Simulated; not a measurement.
# WC4: what a guessed cell relaxes into

Where does this trial cell of WC4 go when cell and atoms are let free?

Computed with an electronic-structure code (DFT PBE, scalar-relativistic, plane waves, PAW, unless a step's input says otherwise).

**1. The system as given**

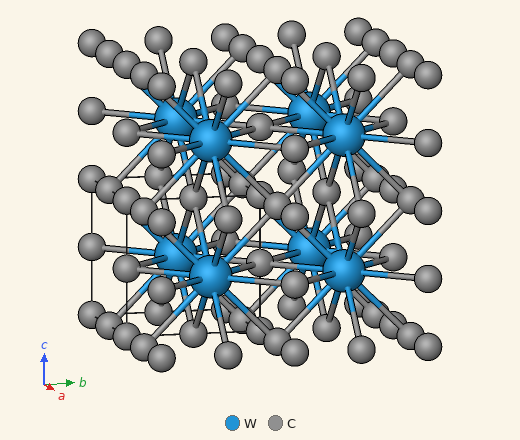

The starting structure, seen slightly off an axis (tungsten blue, carbon grey). 2×2×2 cells are drawn. Atoms on the faces are drawn again on the opposite ones.

Coordinates:

```
CELL_PARAMETERS angstrom
4.05455 0.00000 0.00000
0.00000 4.05455 0.00000
0.00000 0.00000 4.05455
ATOMIC_POSITIONS crystal
W 0.50000 0.50000 0.50000
C 0.50000 0.00000 0.00000
C 0.00000 0.50000 0.00000
C 0.00000 0.00000 0.50000
C 0.00000 0.00000 0.00000
```

The cell is invented: random cell by space group and Wyckoff sites (Pm-3m, No. 221). Lengths come from tabulated atomic sizes and are only a guess.

**2. A first look at the guess**

File input.yaml:

```yaml
crystal:
  lattice:
    - [4.05455193, 0.0, 0.0]
    - [0.0, 4.05455193, 0.0]
    - [0.0, 0.0, 4.05455193]
  atoms:
    - { symbol: W, position: [0.5, 0.5, 0.5] }
    - { symbol: C, position: [0.5, 0.0, 0.0] }
    - { symbol: C, position: [0.0, 0.5, 0.0] }
    - { symbol: C, position: [0.0, 0.0, 0.5] }
    - { symbol: C, position: [0.0, 0.0, 0.0] }
basis:
  ecutwfc: 420
kpoints:
  mp_grid: { grid: [4, 4, 4] }
hamiltonian:
  xc: pbe
scf:
  occupations: { method: gaussian, width: 0.1 }
  lower_state_search: "off"
output:
  forces: true
  stress: true
  eigenvalues: true
```

Run with:

```bash
> dft run input.yaml --threads 1 --pin off --max-ram 2560MiB --backend cpu --events-out ev --progress --plain --runs-dir out
```

Log, cut to the lines that bear on the results:

```text
[...]
SCF converged after 6 iterations
Free energy (F): -11369.068274 eV
[...]
E sigma→0 (E₀):  -11369.056713 eV
Entropy (-TS):   -0.023123 eV (-4.625 meV/atom)
Fermi energy:    8.122879 eV
[...]
--- Forces (eV/Å), atoms counted from 1 ---
  atom   1  W     -0.00000000    -0.00000000     0.00000000
  atom   2  C     -0.00000000    -0.00000000     0.00000000
  atom   3  C      0.00000000     0.00000000     0.00000000
  atom   4  C      0.00000000    -0.00000000     0.00000000
  atom   5  C     -0.00000000     0.00000000    -0.00000000
[...]
--- Stress (GPa, compression-positive) ---
      -45.379696      -0.000000       0.000000
        0.000000     -45.379696       0.000000
        0.000000       0.000000     -45.379696
  P = ⅓ Tr σ = -45.3797 GPa (-453.797 kbar)
--- Band table (eV; the first three rows and the last of 10) ---
  k-point 0: bands = ["-67.1006", "-31.1453", "-31.1453", "-31.1453", "-5.6691", "0.4488", "0.4488", "3.1404", "3.1404", "3.1404", "3.6939", "7.9529", "7.9529", "8.1131", "8.1131", "8.1131", "8.9155", "8.9155", "8.9155", "9.0204"]
[...]
```

Run time: 0.82 s. Hardware: 1 thread of Arm Neoverse V2, shared host; peak memory 0.29 GiB.

The probe gives pressure -45.4 GPa, largest force 0.00 eV/Å, gap on this mesh none (metal). A cheap, loose relaxation comes first.

**3. A loose first relaxation**

input.yaml, as its differences from that of step 2:

```diff
@@ -24 +24,6 @@
   eigenvalues: true
+relax:
+  adjacent_minimum: "off"
+  f_tol: 0.04
+  max_steps: 70
+  cell: { stress_tol: 0.4 }
```

Run with:

```bash
> dft run input.yaml --threads 1 --pin off --max-ram 2560MiB --backend cpu --events-out ev --progress --plain --runs-dir out
```

Log:

```text
Warning: RAYON_NUM_THREADS=1 ignored (pool sized by the plan → 1); use --threads N
Engine: dft, aarch64-unknown-linux-gnu
Pseudopotentials: kind: paw
Pseudopotential: W, paw, valence charge 14, recommended cutoff 420 eV (normal), W.paw
Pseudopotential: C, paw, valence charge 4, recommended cutoff 420 eV (normal), C.paw
Functional definition: PBE
  parameter kappa = 0.804
  parameter beta = 0.06672455060314922
  exchange = pbe_x(kappa = kappa, mu = beta*pi^2/3)
  correlation = pbe_c(beta = beta)
Crystal: 5 atoms, lattice volume = 66.654 Å³
Basis set: ecut = 420 eV, 1309 PW (Γ), exchange–correlation on 60×60×60 points (8 copies of the dense FFT grid, shifted against one another)
Bands: 20, of which v1, the nominal top of the filled ones, is band 15 counted from 1 (14 counted from 0)
Symmetry: 48 space group operations
Space group: Pm-3m (ITA 221), of the structure as read, at distance tolerance 4.1e-5 Å
k-points: 10 of 64
Non-local potential: W, projectors of the file, l = 0: 3, l = 1: 2, l = 2: 2, l = 3: 1
Non-local potential: C, projectors of the file, l = 0: 2, l = 1: 2, l = 2: 1
PAW form: soft (Blöchl's): semilocal exchange-correlation on the pseudo side does not see the compensation charge
PAW one-centre angular grid: W, 590 points (default); XC on 64 Gauss nodes
PAW one-centre angular grid: C, 110 points (default); XC on 64 Gauss nodes
Initial density: superposition of atomic densities (neutral atoms: chi_scale 0, normalization atom), corrected by the library's trained network
Initial wavefunctions: pseudopotential atomic-orbital guess
Functional: x = pbe(κ = 0.804, μ = 0.2195149727645171), c = pbe(β = 0.06672455060314922)
SCF iter   1: F=—  HF=-11369.081095 eV  |F-HF|=—  |Δ(HF+E_count)|=         —  Δρ=8.99e-3  dr2=1.21e-1  ethr=1.77e-3  ⟨swp⟩=4.1  Hψ=793  notcnv=0
preconditioner: auto → Resta (q_TF=auto, 2.388 Å⁻¹)  ε∞=13.5  [insulator: Δε(μ)=0.164 eV  Ē_g=6.042 eV  σ=0.100 eV  W_gap=0.56  n_scr=18 (ndim 8)  ℏωp=21.3 eV  f_vac=0.000  D(μ)=4.50/eV (n_scr^D=56)  ε∞_Penn≈13.5]
SCF iter   2: F=—  HF=-11369.070278 eV  |F-HF|=—  |Δ(HF+E_count)|=   1.08e-2  Δρ=4.29e-3  dr2=1.88e-2  ethr=4.03e-4  ⟨swp⟩=1.0  Hψ=280  notcnv=0
preconditioner: auto → Kerker (q_TF=auto, 2.388 Å⁻¹)  [metal: Δε(μ)=0.043 eV  Ē_g=6.004 eV  σ=0.100 eV  W_gap=0.23  n_scr=18 (ndim 8)  ℏωp=21.3 eV  f_vac=0.000  D(μ)=4.57/eV (n_scr^D=56)]
SCF iter   3: F=—  HF=-11369.068326 eV  |F-HF|=—  |Δ(HF+E_count)|=   1.95e-3  Δρ=1.04e-3  dr2=4.06e-4  ethr=6.28e-5  ⟨swp⟩=1.8  Hψ=218  notcnv=0  defer=1
SCF iter   4: F=—  HF=-11369.068262 eV  |F-HF|=—  |Δ(HF+E_count)|=   6.41e-5  Δρ=1.12e-4  dr2=9.52e-6  ethr=1.35e-6  ⟨swp⟩=2.9  Hψ=315  notcnv=0  defer=1
SCF iter   5: F=—  HF=-11369.068274 eV  |F-HF|=—  |Δ(HF+E_count)|=   1.25e-5  Δρ=3.22e-5  dr2=5.14e-7  ethr=3.17e-8  ⟨swp⟩=2.5  Hψ=285  notcnv=0  defer=1
SCF iter   6: F=-11369.068274 eV  HF=-11369.068274 eV  |F-HF|=2.16e-9  |Δ(HF+E_count)|=   8.80e-8  Δρ=5.69e-6  dr2=2.17e-8  ethr=3.33e-10  ⟨swp⟩=5.3  Hψ=743  notcnv=0
SCF 1 converged in 6 iterations: F = -11369.068274 eV  dr2 = 2.17e-8
relax step   1: F+E_penalty+E_count = -11369.06827432 eV  Δ(F+E_penalty+E_count) = +0.000e0 eV  max|allowed force component| = 1.671e-28 eV/Å  Δτ_max = 0.0000 Å  P = -45.380 GPa  Ω = 66.654 Å³  (6 SCF iters, dr2 threshold 1.00e-7 eV, accepted)
Crystal: 5 atoms, lattice volume = 57.374 Å³
Basis set: ecut = 420 eV, 1141 PW (Γ), exchange–correlation on 60×60×60 points (8 copies of the dense FFT grid, shifted against one another)
Initial density: handed on by an earlier stage of this run
Initial wavefunctions: those handed on with the density
iter 1 solved again at ethr=2.94e-3 eV; its pass at ethr=3.10e-3 eV (dr2=8.83e-1 eV) is discarded
SCF iter   1: F=—  HF=-11371.792880 eV  |F-HF|=—  |Δ(HF+E_count)|=         —  Δρ=2.65e-2  dr2=8.92e-1  ethr=2.94e-3  ⟨swp⟩=1.0  Hψ=1233  notcnv=0
preconditioner: auto → Kerker (q_TF=auto, 2.449 Å⁻¹)  [metal: Δε(μ)=0.040 eV  Ē_g=6.792 eV  σ=0.100 eV  W_gap=0.22  n_scr=18 (ndim 8)  ℏωp=23.0 eV  f_vac=0.000  D(μ)=5.18/eV (n_scr^D=80)]
SCF iter   2: F=—  HF=-11371.734926 eV  |F-HF|=—  |Δ(HF+E_count)|=   5.80e-2  Δρ=1.21e-2  dr2=1.95e-1  ethr=2.94e-3  ⟨swp⟩=1.0  Hψ=200  notcnv=0
SCF iter   3: F=—  HF=-11371.717479 eV  |F-HF|=—  |Δ(HF+E_count)|=   1.74e-2  Δρ=2.35e-3  dr2=6.15e-3  ethr=6.51e-4  ⟨swp⟩=1.6  Hψ=213  notcnv=0
SCF iter   4: F=—  HF=-11371.716978 eV  |F-HF|=—  |Δ(HF+E_count)|=   5.02e-4  Δρ=3.65e-4  dr2=8.52e-5  ethr=2.05e-5  ⟨swp⟩=1.8  Hψ=231  notcnv=0
SCF iter   5: F=—  HF=-11371.716935 eV  |F-HF|=—  |Δ(HF+E_count)|=   4.26e-5  Δρ=1.59e-4  dr2=1.85e-5  ethr=2.84e-7  ⟨swp⟩=2.0  Hψ=283  notcnv=0
SCF iter   6: F=—  HF=-11371.716933 eV  |F-HF|=—  |Δ(HF+E_count)|=   2.07e-6  Δρ=2.72e-5  dr2=8.83e-7  ethr=6.18e-8  ⟨swp⟩=1.7  Hψ=221  notcnv=0
SCF iter   7: F=-11371.716933 eV  HF=-11371.716933 eV  |F-HF|=4.67e-8  |Δ(HF+E_count)|=   4.96e-8  Δρ=7.48e-6  dr2=5.96e-8  ethr=1.67e-9  ⟨swp⟩=4.4  Hψ=695  notcnv=0
SCF 2 converged in 7 iterations: F = -11371.716933 eV  dr2 = 5.96e-8
relax step   2: F+E_penalty+E_count = -11371.71693291 eV  Δ(F+E_penalty+E_count) = -2.649e0 eV  max|allowed force component| = 1.709e-30 eV/Å  Δτ_max = 0.0000 Å  P = -44.483 GPa  Ω = 57.374 Å³  energy of the carried Pulay correction = +1.621e-2 eV  (7 SCF iters, dr2 threshold 5.00e-7 eV, accepted)
Crystal: 5 atoms, lattice volume = 48.997 Å³
Basis set: ecut = 420 eV, 949 PW (Γ), exchange–correlation on 60×60×60 points (8 copies of the dense FFT grid, shifted against one another)
SCF iter   1: F=—  HF=-11373.966235 eV  |F-HF|=—  |Δ(HF+E_count)|=         —  Δρ=3.31e-2  dr2=1.08e0  ethr=3.10e-3  ⟨swp⟩=6.7  Hψ=969  notcnv=0
preconditioner: auto → Resta (q_TF=auto, 2.514 Å⁻¹)  ε∞=11.6  [insulator: Δε(μ)=0.105 eV  Ē_g=7.658 eV  σ=0.100 eV  W_gap=0.53  n_scr=18 (ndim 8)  ℏωp=24.9 eV  f_vac=0.000  D(μ)=3.00/eV (n_scr^D=26)  ε∞_Penn≈11.6]
SCF iter   2: F=—  HF=-11373.873267 eV  |F-HF|=—  |Δ(HF+E_count)|=   9.30e-2  Δρ=1.21e-2  dr2=1.48e-1  ethr=3.10e-3  ⟨swp⟩=1.0  Hψ=280  notcnv=0
preconditioner: auto → Kerker (q_TF=auto, 2.514 Å⁻¹)  [metal: Δε(μ)=0.090 eV  Ē_g=7.617 eV  σ=0.100 eV  W_gap=0.46  n_scr=18 (ndim 8)  ℏωp=24.9 eV  f_vac=0.000  D(μ)=4.47/eV (n_scr^D=56)]
SCF iter   3: F=—  HF=-11373.859618 eV  |F-HF|=—  |Δ(HF+E_count)|=   1.36e-2  Δρ=2.38e-3  dr2=1.19e-3  ethr=4.93e-4  ⟨swp⟩=1.6  Hψ=204  notcnv=0  defer=2
SCF iter   4: F=—  HF=-11373.859596 eV  |F-HF|=—  |Δ(HF+E_count)|=   2.22e-5  Δρ=5.53e-4  dr2=2.99e-4  ethr=3.98e-6  ⟨swp⟩=2.9  Hψ=360  notcnv=0  defer=2
SCF iter   5: F=—  HF=-11373.859551 eV  |F-HF|=—  |Δ(HF+E_count)|=   4.52e-5  Δρ=1.61e-4  dr2=2.13e-5  ethr=9.95e-7  ⟨swp⟩=2.4  Hψ=261  notcnv=0  defer=2
SCF iter   6: F=—  HF=-11373.859549 eV  |F-HF|=—  |Δ(HF+E_count)|=   1.75e-6  Δρ=5.30e-5  dr2=2.22e-6  ethr=7.09e-8  ⟨swp⟩=2.1  Hψ=269  notcnv=0  defer=2
SCF iter   7: F=-11373.859549 eV  HF=-11373.859549 eV  |F-HF|=3.03e-8  |Δ(HF+E_count)|=   2.28e-7  Δρ=9.72e-6  dr2=5.60e-8  ethr=1.67e-9  ⟨swp⟩=5.7  Hψ=824  notcnv=0
SCF 3 converged in 7 iterations: F = -11373.859549 eV  dr2 = 5.60e-8
relax step   3: F+E_penalty+E_count = -11373.85954854 eV  Δ(F+E_penalty+E_count) = -2.143e0 eV  max|allowed force component| = 6.870e-30 eV/Å  Δτ_max = 0.0000 Å  P = -34.568 GPa  Ω = 48.997 Å³  energy of the carried Pulay correction = +3.309e-2 eV  (7 SCF iters, dr2 threshold 5.00e-7 eV, accepted)
[... 13 lines left out ...]
relax step   4: F+E_penalty+E_count = -11374.94303332 eV  Δ(F+E_penalty+E_count) = -1.083e0 eV  max|allowed force component| = 1.299e-29 eV/Å  Δτ_max = 0.0000 Å  P = -6.627 GPa  Ω = 41.478 Å³  energy of the carried Pulay correction = +5.047e-2 eV  (8 SCF iters, dr2 threshold 5.00e-7 eV, accepted)
[... 12 lines left out ...]
relax step   5: F+E_penalty+E_count = -11374.96914710 eV  Δ(F+E_penalty+E_count) = -2.611e-2 eV  max|allowed force component| = 1.148e-29 eV/Å  Δτ_max = 0.0000 Å  P = -0.169 GPa  Ω = 40.397 Å³  energy of the carried Pulay correction = +5.316e-2 eV  (6 SCF iters, dr2 threshold 5.00e-7 eV, accepted)
[... 12 lines left out ...]
relax step   6: F+E_penalty+E_count = -11374.95705594 eV  Δ(F+E_penalty+E_count) = +1.209e-2 eV  max|allowed force component| = 8.691e-30 eV/Å  Δτ_max = 0.0000 Å  P = -0.512 GPa  Ω = 40.397 Å³  stress off target by 5.12e-1 GPa  SCF on the basis re-selected at this cell (its energy is not comparable with the rows above)  (6 SCF iters)
[... 14 lines left out ...]
relax step   7: F+E_penalty+E_count = -11374.95744254 eV  Δ(F+E_penalty+E_count) = -3.866e-4 eV  max|allowed force component| = 1.001e-29 eV/Å  Δτ_max = 0.0000 Å  P = +0.011 GPa  Ω = 40.316 Å³  energy of the carried Pulay correction = +2.606e-4 eV  (6 SCF iters, dr2 threshold 5.00e-7 eV, accepted)
iter 1 solved again at ethr=1.08e-8 eV; its pass at ethr=3.10e-3 eV (dr2=3.25e-6 eV) is discarded
SCF iter   1: F=—  HF=-11374.957428 eV  |F-HF|=—  |Δ(HF+E_count)|=         —  Δρ=9.57e-7  dr2=1.61e-10  ethr=1.08e-8  ⟨swp⟩=3.6  Hψ=1566  notcnv=0
preconditioner: auto → Kerker (q_TF=auto, 2.597 Å⁻¹)  [metal: Δε(μ)=0.070 eV  Ē_g=8.884 eV  σ=0.100 eV  W_gap=0.38  n_scr=18 (ndim 8)  ℏωp=27.4 eV  f_vac=0.000  D(μ)=5.25/eV (n_scr^D=80)]
iter 2 did not close the SCF: its close was put off for the readings that it lacked (scf_convergence_deferred on its scf_iter line)
SCF iter   2: F=-11374.957443 eV  HF=-11374.957443 eV  |F-HF|=5.09e-11  |Δ(HF+E_count)|=   1.48e-5  Δρ=5.20e-7  dr2=9.23e-11  ethr=1.00e-12  ⟨swp⟩=3.3  Hψ=442  notcnv=0
iter 3 did not close the SCF: its close was put off for the readings that it lacked (scf_convergence_deferred on its scf_iter line)
SCF iter   3: F=-11374.957443 eV  HF=-11374.957443 eV  |F-HF|=2.36e-11  |Δ(HF+E_count)|=    0.00e0  Δρ=3.73e-7  dr2=4.65e-11  ethr=1.00e-12  ⟨swp⟩=1.0  Hψ=200  notcnv=0
iter 4 did not close the SCF: its close was put off for the readings that it lacked (scf_convergence_deferred on its scf_iter line)
SCF iter   4: F=-11374.957443 eV  HF=-11374.957443 eV  |F-HF|=7.28e-12  |Δ(HF+E_count)|=  5.46e-12  Δρ=4.38e-8  dr2=3.38e-13  ethr=1.00e-12  ⟨swp⟩=1.0  Hψ=200  notcnv=0
iter 5 did not close the SCF: its close was put off for the readings that it lacked (scf_convergence_deferred on its scf_iter line)
SCF iter   5: F=-11374.957443 eV  HF=-11374.957443 eV  |F-HF|=0.00e0  |Δ(HF+E_count)|=  5.46e-12  Δρ=7.18e-8  dr2=1.11e-12  ethr=1.00e-12  ⟨swp⟩=1.0  Hψ=200  notcnv=0  recentre
SCF iter   6: F=-11374.957443 eV  HF=-11374.957443 eV  |F-HF|=1.82e-12  |Δ(HF+E_count)|=  1.82e-12  Δρ=4.19e-8  dr2=4.39e-13  ethr=1.00e-12  ⟨swp⟩=1.0  Hψ=440  notcnv=0
SCF 8 converged in 6 iterations: F = -11374.957443 eV  dr2 = 4.39e-13
relax step   8: F+E_penalty+E_count = -11374.95744254 eV  Δ(F+E_penalty+E_count) = -7.276e-12 eV  max|allowed force component| = 1.402e-29 eV/Å  Δτ_max = 0.0000 Å  P = +0.005 GPa  Ω = 40.316 Å³  stress off target by 4.85e-3 GPa  SCF on the basis re-selected at this cell (its energy is not comparable with the rows above)  (6 SCF iters)
basis re-selected at this cell: Δ(F+E_penalty+E_count) = -7.276e-12 eV, ΔP = -0.006 GPa vs the last step (what re-selecting the basis moved, of the pressure what is left beyond the Pulay correction that the steps carried, after the strain that the cell walked since its last selection, with what the two solves' SCF thresholds leave and, on support functions, any second-order correction that the steps lacked; it is no measure of the basis error at this ecutwfc). This SCF's stress stands 4.85e-3 GPa from its target on what of the cell is left free (relax.cell.stress_tol is 4.00e-1 GPa) and its largest allowed force component is 1.40e-29 eV/Å (relax.f_tol is 4.00e-2 eV/Å): within both
SCF converged after 6 iterations
Free energy (F): -11374.957443 eV
Harris-Foulkes:  -11374.957443 eV  (|F-HF|=1.82e-12)
Internal energy: -11374.931195 eV  (E = F + TS)
E sigma→0 (E₀):  -11374.944319 eV
Entropy (-TS):   -0.026248 eV (-5.250 meV/atom)
Fermi energy:    16.632325 eV
--- Per-component energies (eV) ---
  E_band       = -30.635511
  E_kinetic    = 789.710608
  E_local      = -847.021059  (includes V_loc(G=0)·N_el)
  E_nonlocal   = 111.404405
  E_hartree    = 267.216578
  E_xc         = -456.307006
  E_vxc        = -473.566363  (∫ρ·V_xc dr)
  E_paw        = -8954.658311  (= ΣΔE_a)
  E_vpaw       = -145.596191  (= ΣTr[D̂ρ^β])
  E_aug_tail   = -0.000079  (compensation charges beyond the density's cutoff)
  E_ewald      = -2285.276332
  E_smearing   = -0.026248  (= −TS)
  E_closure    = 0.000000  (closes the sum)
  Σ components = -11374.957443   (vs F -11374.957443, Δ=0.00e0)
--- Forces (eV/Å), atoms counted from 1 ---
  atom   1  W      0.00000000     0.00000000     0.00000000
  atom   2  C      0.00000000     0.00000000     0.00000000
  atom   3  C     -0.00000000     0.00000000    -0.00000000
  atom   4  C      0.00000000     0.00000000    -0.00000000
  atom   5  C     -0.00000000    -0.00000000    -0.00000000
  max |Σ_I F_I| component: 1.93e-29 eV/Å
--- Stress (GPa, compression-positive) ---
        0.004851       0.000000      -0.000000
        0.000000       0.004851      -0.000000
       -0.000000      -0.000000       0.004851
  P = ⅓ Tr σ = 0.0049 GPa (0.049 kbar)
--- Band table (eV; the first three rows and the last of 10) ---
  k-point 0: bands = ["-58.3074", "-22.4516", "-22.4516", "-22.4516", "-2.1325", "7.8417", "7.8417", "8.0341", "8.0341", "8.0341", "12.9219", "16.4278", "16.4278", "16.4278", "17.0047", "17.0047", "17.0047", "17.2246", "17.2246", "17.8571"]
  k-point 1: bands = ["-58.3061", "-22.5068", "-22.4457", "-22.4457", "-1.5223", "4.4734", "8.0798", "8.0798", "8.3929", "10.6791", "13.5232", "14.6941", "14.6941", "15.1538", "16.5656", "16.6065", "16.6065", "16.6764", "18.1450", "20.3393"]
  k-point 2: bands = ["-58.3047", "-22.5613", "-22.4398", "-22.4398", "-0.5297", "2.4253", "8.1025", "8.1025", "9.4245", "11.4139", "12.4393", "14.8448", "14.8448", "14.9594", "14.9594", "15.0747", "16.7114", "16.9212", "22.2307", "22.2859"]
  k-point 9: bands = ["-58.2992", "-22.5322", "-22.5322", "-22.5322", "1.8342", "3.8742", "3.8742", "3.8742", "10.8667", "10.8667", "10.8667", "17.9337", "17.9337", "17.9337", "18.0274", "18.0274", "19.2306", "19.2306", "19.5743", "20.3131"]
--- Relaxed structure (6 steps of the walk, 6 accepted, 2 SCFs on fresh bases) ---
  F+E_penalty+E_count = -11374.95744254 eV   max|allowed force component| = 1.402e-29 eV/Å   (the final SCF, on the basis selected at the relaxed cell)
  cell:  # Å, volume = 40.3165 Å³
    - [3.4289474726570583, -2.788586065310685e-33, -3.466673899897024e-33]
    - [-2.2750047468074224e-33, 3.4289474726570583, 7.703719777548943e-34]
    - [-3.466673899897024e-33, 7.703719777548943e-34, 3.4289474726570583]
  atoms:
    - { symbol: W, position: [0.5, 0.5, 0.5] }
    - { symbol: C, position: [0.5, -7.631737112766834e-34, -6.333391794834601e-36] }
    - { symbol: C, position: [8.930082430706559e-34, 0.5, 4.116704666637301e-35] }
    - { symbol: C, position: [6.080056123034313e-34, -6.65006138457092e-35, 0.5] }
    - { symbol: C, position: [-1.3870128030669937e-33, 2.97669414356886e-34, -8.550078923017636e-35] }
```

It took 6.3 s on 1 thread of Arm Neoverse V2, shared host; peak memory 0.3 GiB.

Step by step:

```csv
step,E - E(step 1) (eV/cell),largest force component (eV/Å),pressure (GPa),volume (Å³)
1,0.0000,0.0000,-45.38,66.65
2,-2.6487,0.0000,-44.48,57.37
3,-4.7913,0.0000,-34.57,49.00
4,-5.8748,0.0000,-6.63,41.48
5,-5.9009,0.0000,-0.17,40.40
6,-5.8888,0.0000,-0.51,40.40
7,-5.8892,0.0000,0.01,40.32
8,-5.8892,0.0000,0.00,40.32
```

Step 1 is the start. Steps 6, 8 each repeat the geometry before them on a plane-wave basis chosen anew, so the energy can jump there without any move.

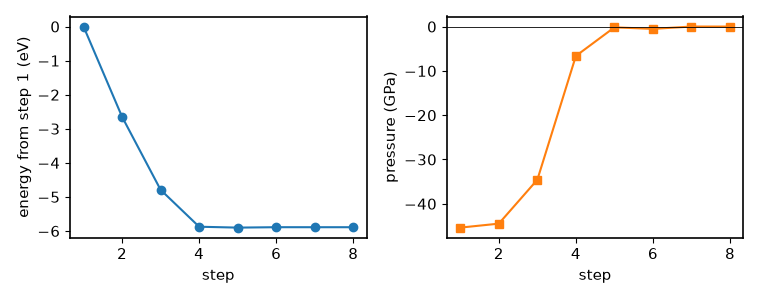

Energy and pressure along the relaxation.

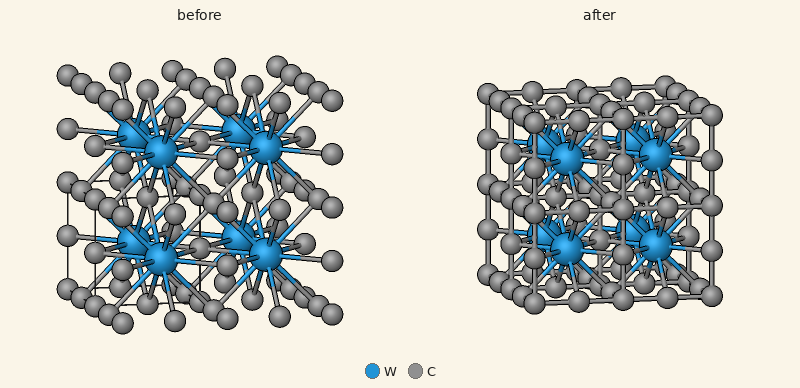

Before and after, at one scale.

|  | before | after | change |
| --- | --- | --- | --- |
| a (Å) | 4.055 | 3.429 | -15.4 % |
| b (Å) | 4.055 | 3.429 | -15.4 % |
| c (Å) | 4.055 | 3.429 | -15.4 % |
| volume (Å³/atom) | 13.33 | 8.06 | -39.5 % |
| shortest distance (Å) | 2.027 | 1.714 | -15.4 % |
| space group (0.01 Å) | Pm-3m | Pm-3m | same |

Forces and stress were held to the start's 48 operations: a distortion of lower symmetry was not tested.

(Continued in part 2 of 3.)
